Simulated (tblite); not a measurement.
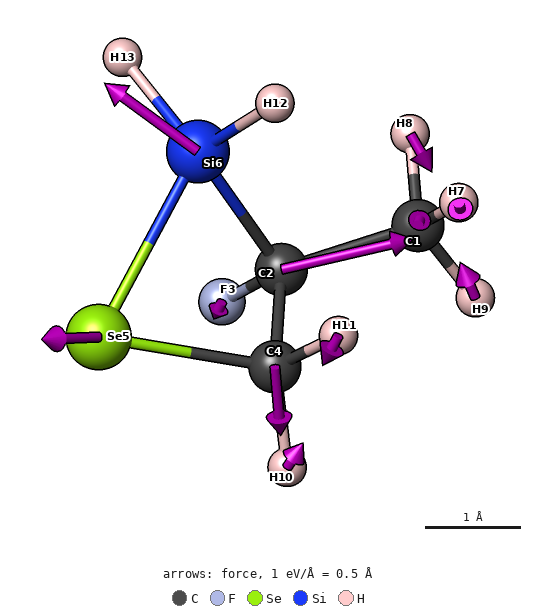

Starting geometry of C$_{3}$H$_{7}$FSeSi with the computed forces as purple arrows. A ball-and-stick model, seen at a tilt.

The calculation used GFN2-xTB geometry optimisation, gas phase (tblite 0.8.0). 

Q: Is this structure relaxed? If not, where do the atoms go?

A: It isn't relaxed: the largest force vector, on C2, is 2.93 eV/Å. The final displacements have little in common with the starting forces (cosine between the two patterns 0.13). The energy falls by 89.5 kJ/mol in 96 geometry steps. The atom that moves furthest after the best rigid fit is Se5 (1.45 Å). By element the largest moves are Se 1.45 Å, H 1.29 Å, F 0.35 Å, C 0.27 Å, Si 0.18 Å. Among the contacts that change: C2–Si6 1.854 → 1.931 Å, C4–Se5 1.926 → 1.988 Å, C2–F3 1.356 → 1.396 Å, C1–H9 1.115 → 1.089 Å. Among the angles between lasting bonds that change: C4–C2–Si6 90.5° → 98.6°, F3–C2–C4 115.9° → 109.2°, C2–C4–Se5 95.3° → 101.8°. Among other motions, torsion angles change about C2–C4 by about 60°, C4–Se5 by about 55°, C2–Si6 by about 50°. The run took 0.98 s on 1 thread of Arm Neoverse N1, on a shared host.
